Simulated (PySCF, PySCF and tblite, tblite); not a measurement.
# C5H7F3: conformers and averaged spectra

Aim: find the conformers of C5H7F3 (`C/C(F)=C/[C@@H](F)CF`), weigh them, and average their properties.

Programs: PySCF 2.14.0 with density-fitted response routines of our own, and tblite 0.8.0. All values are computed, except where a source is named. Atoms count from 0 throughout.

## 1. The molecule as given

15 atoms, charge 0, multiplicity 1; geometry from: MMFF94s geometry.

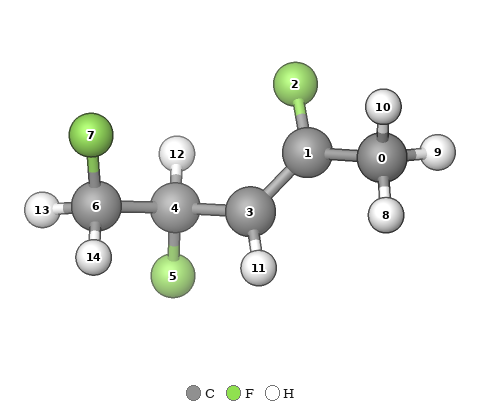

The starting geometry (carbon grey, fluorine green, hydrogen white), atoms numbered.

## 2. GFN2-xTB relaxation, conformer 1

The job: settings as JSON, then the geometry in Å.

```
{"job": {"xc": "GFN2-xTB", "basis": "xTB", "kind": "relax"}, "charge": 0, "multiplicity": 1}
C     -2.478000     0.430800    -0.400400
C     -1.194700     0.393900     0.328300
F     -1.020400     1.240000     1.377600
C     -0.182200    -0.432600     0.026300
C      1.118100    -0.495600     0.788500
F      1.331000    -1.780600     1.184900
C      2.301900    -0.068800    -0.086500
F      2.214400     1.250800    -0.399900
H     -2.517300    -0.293300    -1.218700
H     -3.315600     0.213700     0.289700
H     -2.645200     1.430700    -0.819800
H     -0.291700    -1.144200    -0.785900
H      1.080300     0.130600     1.690700
H      3.246000    -0.225300     0.452800
H      2.348800    -0.642100    -1.008700
```

The run is started by

```
> OMP_NUM_THREADS=1 python ens_run.py task.json out
```

The driver reads the study from task.json and runs its stages one after another.

Standard output:

```text
step      E/eV     max force
  0    -774.12251    1.564
  1    -774.15906    1.090
  2    -774.17335    0.386
  3    -774.18132    0.308
  4    -774.19005    0.161
  5    -774.19189    0.128
  6    -774.19446    0.101
  7    -774.19524    0.087
  8    -774.19588    0.082
  9    -774.19632    0.076
 10    -774.19679    0.068
 11    -774.19718    0.061
 12    -774.19754    0.043
 13    -774.19782    0.046
 14    -774.19803    0.038
 15    -774.19803    0.038
 16    -774.19811    0.034
 17    -774.19829    0.029
 18    -774.19835    0.026
 19    -774.19847    0.030
 20    -774.19854    0.023
 21    -774.19862    0.022
 22    -774.19869    0.020
 23    -774.19877    0.023
 24    -774.19885    0.024
 25    -774.19894    0.023
 26    -774.19902    0.025
 27    -774.19910    0.021
 28    -774.19916    0.021
 29    -774.19922    0.019
 30    -774.19926    0.014
 31    -774.19928    0.010
 32    -774.19930    0.010
 33    -774.19931    0.008
 34    -774.19932    0.009
 35    -774.19932    0.007
 36    -774.19933    0.010
 37    -774.19934    0.009
 38    -774.19935    0.010
 39    -774.19936    0.011
 40    -774.19938    0.013
 41    -774.19940    0.020
 42    -774.19944    0.020
 43    -774.19947    0.013
 44    -774.19949    0.012
 45    -774.19950    0.011
 46    -774.19952    0.015
 47    -774.19954    0.011
 48    -774.19955    0.008
 49    -774.19955    0.006
 50    -774.19956    0.006
 51    -774.19956    0.006
 52    -774.19957    0.005
 53    -774.19957    0.005
 54    -774.19958    0.005
 55    -774.19958    0.005
 56    -774.19959    0.005
 57    -774.19959    0.006
 58    -774.19959    0.006
 59    -774.19960    0.005
 60    -774.19960    0.006
 61    -774.19961    0.006
 62    -774.19961    0.005
 63    -774.19961    0.005
 64    -774.19962    0.005
 65    -774.19962    0.007
 66    -774.19963    0.008
 67    -774.19963    0.007
 68    -774.19964    0.007
 69    -774.19965    0.009
 70    -774.19966    0.009
 71    -774.19967    0.006
 72    -774.19967    0.004
 73    -774.19967    0.004
```

It took 0.24 s on 1 thread of AMD EPYC 9R45, shared host.

Relaxing gained 0.077 eV and moved the atoms by 0.05 Å on average (rms).

**GFN2-xTB relaxation, conformer 2**

The job: settings as JSON, then the geometry in Å.

```
{"job": {"xc": "GFN2-xTB", "basis": "xTB", "kind": "relax"}, "charge": 0, "multiplicity": 1}
C      2.552700     0.121300    -0.234600
C      1.181200    -0.445500    -0.012000
F      1.006300    -1.760100    -0.293700
C      0.145100     0.258200     0.460600
C     -1.217300    -0.325000     0.723500
F     -1.624400     0.017000     1.972700
C     -2.250500     0.194000    -0.282500
F     -2.253000     1.558700    -0.288300
H      3.287100    -0.414900     0.372000
H      2.814300     0.015500    -1.283000
H      2.592300     1.184300     0.024600
H      0.256600     1.300800     0.712700
H     -1.205300    -1.416300     0.692900
H     -2.031300    -0.151600    -1.298300
H     -3.258200    -0.128200     0.008000
```

Standard output:

```text
step      E/eV     max force
  0    -774.09402    1.150
  1    -774.11732    0.839
  2    -774.12887    0.381
  3    -774.13553    0.235
  4    -774.14085    0.138
  5    -774.14236    0.112
  6    -774.14446    0.112
  7    -774.14558    0.090
  8    -774.14645    0.091
  9    -774.14710    0.089
 10    -774.14782    0.094
 11    -774.14858    0.108
 12    -774.14942    0.080
 13    -774.15025    0.071
 14    -774.15095    0.061
 15    -774.15151    0.057
 16    -774.15202    0.048
 17    -774.15250    0.049
 18    -774.15295    0.059
 19    -774.15332    0.057
 20    -774.15363    0.046
 21    -774.15393    0.041
 22    -774.15420    0.040
 23    -774.15441    0.035
 24    -774.15441    0.035
 25    -774.15449    0.025
 26    -774.15463    0.035
 27    -774.15469    0.025
 28    -774.15482    0.039
 29    -774.15493    0.032
 30    -774.15504    0.029
 31    -774.15514    0.029
 32    -774.15528    0.030
 33    -774.15547    0.047
 34    -774.15571    0.052
 35    -774.15592    0.033
 36    -774.15611    0.033
 37    -774.15629    0.031
 38    -774.15648    0.040
 39    -774.15668    0.040
 40    -774.15686    0.034
 41    -774.15701    0.036
 42    -774.15715    0.033
 43    -774.15730    0.034
 44    -774.15744    0.027
 45    -774.15756    0.026
 46    -774.15768    0.032
 47    -774.15783    0.037
 48    -774.15799    0.036
 49    -774.15813    0.029
 50    -774.15824    0.024
 51    -774.15833    0.025
 52    -774.15842    0.029
 53    -774.15851    0.028
 54    -774.15859    0.022
 55    -774.15868    0.023
 56    -774.15879    0.024
 57    -774.15890    0.025
 58    -774.15899    0.019
 59    -774.15905    0.018
 60    -774.15909    0.018
 61    -774.15913    0.015
 62    -774.15918    0.022
 63    -774.15922    0.015
 64    -774.15925    0.014
 65    -774.15928    0.013
 66    -774.15931    0.016
 67    -774.15935    0.013
 68    -774.15939    0.012
 69    -774.15942    0.013
 70    -774.15946    0.016
 71    -774.15950    0.021
 72    -774.15956    0.019
 73    -774.15962    0.025
 74    -774.15969    0.024
 75    -774.15977    0.025
 76    -774.15988    0.027
 77    -774.16003    0.028
 78    -774.16021    0.033
 79    -774.16038    0.038
 80    -774.16053    0.033
 81    -774.16071    0.032
 82    -774.16092    0.041
 83    -774.16113    0.042
 84    -774.16131    0.033
 85    -774.16145    0.036
 86    -774.16159    0.042
 87    -774.16180    0.061
 88    -774.16210    0.056
 89    -774.16230    0.027
 90    -774.16241    0.024
 91    -774.16249    0.030
 92    -774.16257    0.026
 93    -774.16265    0.019
 94    -774.16270    0.025
 95    -774.16275    0.016
 96    -774.16279    0.015
 97    -774.16281    0.009
 98    -774.16282    0.009
 99    -774.16283    0.009
100    -774.16285    0.010
101    -774.16287    0.011
102    -774.16289    0.011
103    -774.16291    0.010
104    -774.16293    0.011
105    -774.16296    0.016
106    -774.16300    0.017
107    -774.16304    0.016
108    -774.16307    0.012
109    -774.16310    0.011
110    -774.16313    0.012
111    -774.16316    0.012
112    -774.16318    0.008
113    -774.16319    0.007
114    -774.16320    0.006
115    -774.16320    0.006
116    -774.16321    0.004
```

Wall time 0.44 s (1 thread of AMD EPYC 9R45, shared host).

Gain 0.069 eV; displacement 0.25 Å root mean square.

**GFN2-xTB relaxation, conformer 3**

The job: settings as JSON, then the geometry in Å.

```
{"job": {"xc": "GFN2-xTB", "basis": "xTB", "kind": "relax"}, "charge": 0, "multiplicity": 1}
C      2.554000    -0.092400     0.629200
C      1.073300     0.025400     0.870600
F      0.634000    -0.310800     2.114800
C      0.185000     0.422200    -0.047200
C     -1.285200     0.551000     0.232500
F     -1.722300     1.711000    -0.357400
C     -2.080100    -0.601000    -0.368800
F     -3.360400    -0.540100     0.088700
H      3.094900     0.563000     1.317200
H      2.871300    -1.119600     0.806700
H      2.810400     0.186800    -0.395700
H      0.512800     0.684500    -1.034900
H     -1.503100     0.643500     1.305100
H     -2.110100    -0.549400    -1.459900
H     -1.678800    -1.566100    -0.061600
```

Standard output:

```text
step      E/eV     max force
  0    -774.10217    0.989
  1    -774.12037    0.657
  2    -774.13249    0.304
  3    -774.13896    0.190
  4    -774.14195    0.155
  5    -774.14488    0.130
  6    -774.14630    0.107
  7    -774.14723    0.082
  8    -774.14785    0.078
  9    -774.14834    0.073
 10    -774.14873    0.057
 11    -774.14912    0.052
 12    -774.14952    0.058
 13    -774.14986    0.049
 14    -774.15007    0.043
 15    -774.15022    0.034
 16    -774.15022    0.034
 17    -774.15029    0.029
 18    -774.15050    0.056
 19    -774.15058    0.047
 20    -774.15071    0.061
 21    -774.15089    0.035
 22    -774.15098    0.028
 23    -774.15115    0.037
 24    -774.15133    0.056
 25    -774.15154    0.049
 26    -774.15179    0.043
 27    -774.15211    0.046
 28    -774.15247    0.059
 29    -774.15280    0.060
 30    -774.15310    0.057
 31    -774.15339    0.048
 32    -774.15368    0.052
 33    -774.15387    0.044
 34    -774.15399    0.024
 35    -774.15408    0.024
 36    -774.15418    0.029
 37    -774.15430    0.031
 38    -774.15442    0.023
 39    -774.15454    0.033
 40    -774.15466    0.031
 41    -774.15476    0.035
 42    -774.15485    0.023
 43    -774.15492    0.022
 44    -774.15497    0.024
 45    -774.15502    0.020
 46    -774.15507    0.017
 47    -774.15513    0.022
 48    -774.15521    0.027
 49    -774.15528    0.023
 50    -774.15532    0.012
 51    -774.15533    0.009
 52    -774.15534    0.008
 53    -774.15536    0.013
 54    -774.15537    0.012
 55    -774.15539    0.009
 56    -774.15540    0.009
 57    -774.15542    0.013
 58    -774.15543    0.014
 59    -774.15544    0.008
 60    -774.15545    0.006
 61    -774.15546    0.008
 62    -774.15546    0.011
 63    -774.15547    0.010
 64    -774.15548    0.008
 65    -774.15549    0.008
 66    -774.15549    0.008
 67    -774.15550    0.009
 68    -774.15552    0.009
 69    -774.15553    0.011
 70    -774.15554    0.010
 71    -774.15555    0.008
 72    -774.15556    0.007
 73    -774.15557    0.007
 74    -774.15557    0.005
 75    -774.15557    0.005
 76    -774.15558    0.006
 77    -774.15558    0.007
 78    -774.15559    0.009
 79    -774.15559    0.008
 80    -774.15560    0.004
```

It took 0.28 s on 1 thread of AMD EPYC 9R45, shared host.

Relaxing gained 0.053 eV and moved the atoms by 0.09 Å on average (rms).

## 3. GFN2-xTB relaxation, conformer 4

The job: settings as JSON, then the geometry in Å.

```
{"job": {"xc": "GFN2-xTB", "basis": "xTB", "kind": "relax"}, "charge": 0, "multiplicity": 1}
C      2.557200    -0.191800    -0.275400
C      1.199700    -0.260700     0.362100
F      1.175000    -0.254100     1.726100
C      0.051100    -0.329500    -0.317700
C     -1.325800    -0.423300     0.295700
F     -1.293900    -0.568700     1.640000
C     -2.157900     0.813500    -0.037900
F     -2.366000     0.892600    -1.372600
H      2.490600    -0.202100    -1.366000
H      3.051300     0.730400     0.034500
H      3.157800    -1.041300     0.038500
H      0.076000    -0.344000    -1.394700
H     -1.823100    -1.310100    -0.107300
H     -3.128100     0.756500     0.459400
H     -1.668300     1.740500     0.293300
```

Standard output:

```text
step      E/eV     max force
  0    -774.02235    0.886
  1    -774.05195    0.605
  2    -774.06348    0.350
  3    -774.07130    0.279
  4    -774.07804    0.197
  5    -774.08056    0.137
  6    -774.08276    0.119
  7    -774.08366    0.088
  8    -774.08432    0.071
  9    -774.08482    0.068
 10    -774.08520    0.053
 11    -774.08545    0.044
 12    -774.08565    0.033
 13    -774.08565    0.033
 14    -774.08573    0.028
 15    -774.08586    0.024
 16    -774.08590    0.028
 17    -774.08598    0.026
 18    -774.08604    0.019
 19    -774.08608    0.021
 20    -774.08613    0.020
 21    -774.08619    0.026
 22    -774.08624    0.021
 23    -774.08628    0.021
 24    -774.08633    0.024
 25    -774.08639    0.025
 26    -774.08646    0.025
 27    -774.08651    0.017
 28    -774.08656    0.022
 29    -774.08661    0.024
 30    -774.08667    0.025
 31    -774.08675    0.022
 32    -774.08683    0.025
 33    -774.08692    0.023
 34    -774.08700    0.022
 35    -774.08705    0.016
 36    -774.08708    0.014
 37    -774.08711    0.014
 38    -774.08713    0.016
 39    -774.08716    0.015
 40    -774.08720    0.014
 41    -774.08723    0.014
 42    -774.08725    0.012
 43    -774.08728    0.015
 44    -774.08731    0.015
 45    -774.08734    0.015
 46    -774.08738    0.018
 47    -774.08742    0.016
 48    -774.08746    0.015
 49    -774.08750    0.015
 50    -774.08754    0.016
 51    -774.08757    0.015
 52    -774.08760    0.015
 53    -774.08763    0.015
 54    -774.08766    0.015
 55    -774.08771    0.018
 56    -774.08776    0.021
 57    -774.08781    0.019
 58    -774.08787    0.019
 59    -774.08795    0.024
 60    -774.08805    0.031
 61    -774.08815    0.029
 62    -774.08825    0.023
 63    -774.08836    0.028
 64    -774.08853    0.038
 65    -774.08883    0.052
 66    -774.08932    0.063
 67    -774.08994    0.060
 68    -774.09025    0.184
 69    -774.09124    0.102
 70    -774.09219    0.078
 71    -774.09334    0.148
 72    -774.09405    0.068
 73    -774.09530    0.139
 74    -774.09689    0.131
 75    -774.09784    0.060
 76    -774.09869    0.136
 77    -774.09955    0.092
 78    -774.10082    0.056
 79    -774.10141    0.171
 80    -774.10259    0.068
 81    -774.10323    0.067
 82    -774.10344    0.195
 83    -774.10513    0.048
 84    -774.10551    0.039
 85    -774.10600    0.045
 86    -774.10625    0.035
 87    -774.10660    0.035
 88    -774.10676    0.049
 89    -774.10701    0.037
 90    -774.10719    0.031
 91    -774.10739    0.035
 92    -774.10763    0.045
 93    -774.10804    0.056
 94    -774.10866    0.062
 95    -774.10944    0.063
 96    -774.11024    0.080
 97    -774.11111    0.086
 98    -774.11225    0.089
 99    -774.11370    0.117
100    -774.11513    0.126
101    -774.11627    0.072
102    -774.11654    0.130
103    -774.11757    0.062
104    -774.11812    0.044
105    -774.11910    0.053
106    -774.11948    0.054
107    -774.12002    0.059
108    -774.12056    0.047
109    -774.12104    0.050
110    -774.12135    0.041
111    -774.12168    0.046
112    -774.12211    0.047
113    -774.12246    0.042
114    -774.12279    0.039
115    -774.12301    0.032
116    -774.12313    0.024
117    -774.12322    0.019
118    -774.12328    0.015
119    -774.12331    0.011
120    -774.12333    0.008
121    -774.12335    0.007
122    -774.12336    0.006
123    -774.12337    0.006
124    -774.12338    0.008
125    -774.12339    0.010
126    -774.12340    0.010
127    -774.12342    0.009
128    -774.12343    0.009
129    -774.12344    0.008
130    -774.12345    0.008
131    -774.12347    0.009
132    -774.12348    0.010
133    -774.12349    0.009
134    -774.12350    0.007
135    -774.12352    0.007
136    -774.12353    0.007
137    -774.12354    0.009
138    -774.12355    0.010
139    -774.12357    0.012
140    -774.12360    0.016
141    -774.12364    0.019
142    -774.12368    0.019
143    -774.12373    0.015
144    -774.12376    0.009
145    -774.12378    0.007
146    -774.12379    0.006
147    -774.12379    0.006
148    -774.12380    0.005
149    -774.12380    0.004
150    -774.12380    0.003
```

Run time: 0.53 s. Hardware: 1 thread of AMD EPYC 9R45, shared host.

The energy fell by 0.101 eV, and the atoms moved 0.53 Å (root mean square).

**GFN2-xTB relaxation, conformer 5**

The job: settings as JSON, then the geometry in Å.

```
{"job": {"xc": "GFN2-xTB", "basis": "xTB", "kind": "relax"}, "charge": 0, "multiplicity": 1}
C      2.501300     0.301300    -0.311200
C      1.016000     0.354100    -0.066000
F      0.529300     1.487500     0.468100
C      0.190300    -0.665500    -0.317700
C     -1.294900    -0.751100    -0.076300
F     -1.539000    -1.807000     0.748500
C     -1.996600     0.478200     0.489000
F     -3.341600     0.287600     0.434100
H      2.776800     1.089400    -1.014600
H      3.031700     0.469500     0.629200
H      2.811300    -0.657600    -0.727700
H      0.607000    -1.594100    -0.713800
H     -1.776400    -1.002000    -1.026600
H     -1.734300     0.628200     1.541400
H     -1.785300     1.389500    -0.078300
```

Standard output:

```text
step      E/eV     max force
  0    -774.02578    1.302
  1    -774.05871    0.705
  2    -774.07043    0.454
  3    -774.07807    0.290
  4    -774.08460    0.184
  5    -774.08630    0.155
  6    -774.08913    0.105
  7    -774.09038    0.084
  8    -774.09133    0.077
  9    -774.09188    0.071
 10    -774.09242    0.068
 11    -774.09295    0.068
 12    -774.09347    0.058
 13    -774.09384    0.043
 14    -774.09410    0.036
 15    -774.09410    0.036
 16    -774.09421    0.034
 17    -774.09460    0.037
 18    -774.09472    0.050
 19    -774.09494    0.033
 20    -774.09512    0.036
 21    -774.09530    0.035
 22    -774.09543    0.033
 23    -774.09557    0.031
 24    -774.09571    0.030
 25    -774.09585    0.030
 26    -774.09596    0.030
 27    -774.09605    0.036
 28    -774.09613    0.035
 29    -774.09620    0.025
 30    -774.09626    0.019
 31    -774.09630    0.015
 32    -774.09632    0.010
 33    -774.09634    0.008
 34    -774.09635    0.008
 35    -774.09636    0.006
 36    -774.09636    0.006
 37    -774.09637    0.005
 38    -774.09637    0.007
 39    -774.09638    0.007
 40    -774.09638    0.007
 41    -774.09639    0.007
 42    -774.09639    0.007
 43    -774.09640    0.007
 44    -774.09641    0.011
 45    -774.09642    0.016
 46    -774.09645    0.019
 47    -774.09647    0.013
 48    -774.09649    0.010
 49    -774.09650    0.008
 50    -774.09651    0.008
 51    -774.09651    0.007
 52    -774.09653    0.009
 53    -774.09654    0.010
 54    -774.09655    0.010
 55    -774.09657    0.011
 56    -774.09658    0.010
 57    -774.09659    0.008
 58    -774.09660    0.007
 59    -774.09661    0.007
 60    -774.09662    0.008
 61    -774.09662    0.008
 62    -774.09663    0.005
 63    -774.09663    0.004
```

Run time: 0.21 s. Hardware: 1 thread of AMD EPYC 9R45, shared host.

Relaxing gained 0.071 eV and moved the atoms by 0.05 Å on average (rms).

(Part 1 of 4 ends here.)
